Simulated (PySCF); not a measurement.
# Polarizability calculation of GaNH3F

- system: GaNH3F
- method: BP86/cc-pVDZ, RKS (PySCF 2.14.0)

The geometry comes from this level: GFN2-xTB.

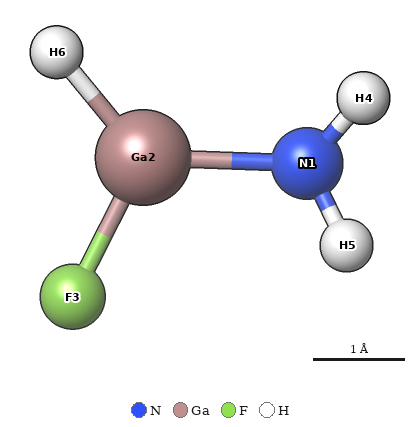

*The input geometry (ball-and-stick view, seen on its broad side; atoms are numbered from 1 in the order of the input). Sticks mark near contacts.*

Bond lengths as drawn: F–Ga 1.74 Å, Ga–H 1.52 Å, Ga–N 1.82 Å and H–N 1.01 to 1.02 Å.

The input (calc.py)
```python
# [NH2][GaH][F]
import numpy
from pyscf import gto, dft
from pyscf.prop.polarizability import rks

mol = gto.M(
    atom='input.xyz',
    basis='cc-pvdz',
    spin=0,
    verbose=3,
    charge=0,
    max_memory=1860,
)

mf = dft.RKS(mol, xc='bp86')
mf.conv_tol = 1e-10
mf.grids.level = 1
mf.kernel()
if not mf.converged:
    mf = mf.newton().run(mf.mo_coeff, mf.mo_occ)

e_final = mf.e_tot
print('E = %.10f Eh' % e_final)
pol = rks.Polarizability(mf)
alpha = pol.polarizability()
print('isotropic polarizability %.4f bohr^3' % (numpy.trace(alpha) / 3))
alpha_w = pol.polarizability_with_freq(freq=0.0774)
```

File input.xyz
```
6

N     -0.697790     0.231100    -0.723710
Ga     0.403260    -0.094600     0.689280
F      1.149290    -1.664870     0.653660
H     -1.011610     1.151980    -1.000660
H     -0.562460    -0.341490    -1.551780
H      0.719320     0.717880     1.933200
```

Launch command:
```bash
OMP_NUM_THREADS=1 python calc.py
```

The program's output
```
converged SCF energy = -2081.53660619289
E = -2081.5366061929 Eh
isotropic polarizability 31.2733 bohr^3
```

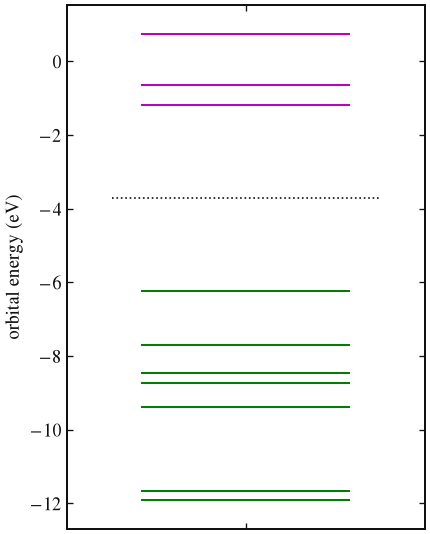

*Orbital energies near the frontier; the dotted line parts filled from empty levels, and levels within 0.02 eV of each other stand side by side.*

Highest filled −6.23 eV, lowest empty −1.20 eV, 5.03 eV apart.

Key numbers

```json
{"quantity": "outcome", "value": "converged"}
{"quantity": "total energy", "value": "−2081.536606 hartree"}
{"quantity": "basis functions", "value": "70"}
{"quantity": "HOMO", "value": "−6.23 eV"}
{"quantity": "LUMO", "value": "−1.20 eV"}
{"quantity": "dipole moment", "value": "2.70 D"}
{"quantity": "hardware", "value": "1 thread of Arm Neoverse V2, 24 GiB of memory available, shared host"}
{"quantity": "wall time", "value": "2.2 min"}
{"quantity": "peak memory", "value": "0.22 GiB"}
```
